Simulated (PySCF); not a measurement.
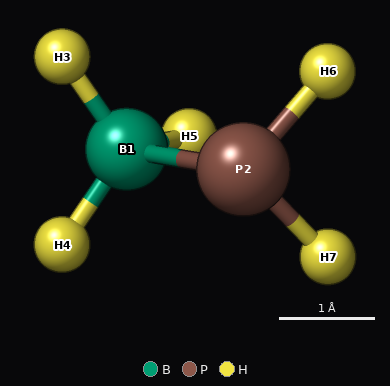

Figure 1. The structure as given in the input (ball-and-stick view, seen at a tilt; atoms are numbered from 1 in the order of the input).

Single-point calculation, with input and output: BPH$_{5}$

System: BPH$_{5}$, multiplicity 2.
Method: SVWN5/STO-3G, UKS (PySCF 2.14.0).

The geometry comes from this level: GFN2-xTB.

## Input file (job.py)
```python
from pyscf import gto, dft

molecule = gto.M(
    atom=[
    ('B', (-0.506120, -0.519900, -0.363840)),
    ('P', (0.697480, 0.300190, 0.995330)),
    ('H', (-1.584360, -0.644230, 0.174420)),
    ('H', (-0.027360, -1.601150, -0.627340)),
    ('H', (-0.557520, 0.205550, -1.330350)),
    ('H', (0.219110, 1.599520, 0.971100)),
    ('H', (1.758760, 0.660030, 0.180690)),
],
    max_memory=1860,
    basis='sto-3g',
    verbose=3,
    spin=1,
)

mf = dft.UKS(molecule)
mf.xc = 'svwn'
mf.conv_tol = 1e-10
mf.grids.level = 5
mf.kernel()
if not mf.converged:
    mf = mf.newton().run(mf.mo_coeff, mf.mo_occ)

e_tot = mf.e_tot
print('Final energy', e_tot)
```

Launch command:
```bash
OMP_NUM_THREADS=1 python job.py
```

## The program's output
```
WARN: HOMO -0.219969429445219 >= LUMO -0.219969429445219

converged SCF energy = -363.301549376963  <S^2> = 0.75081768  2S+1 = 2.0008175
Final energy -363.30154937696324
```

## Results in brief

| quantity | value |
| --- | --- |
| outcome | converged |
| total energy | −363.301549 hartree |
| basis functions | 19 |
| ⟨S²⟩ | 0.751 |
| dipole moment | 4.13 D |
| hardware | 1 thread of Arm Neoverse V2, 24 GiB of memory available, shared host |
| wall time | 2.8 s |
| peak memory | 0.15 GiB |
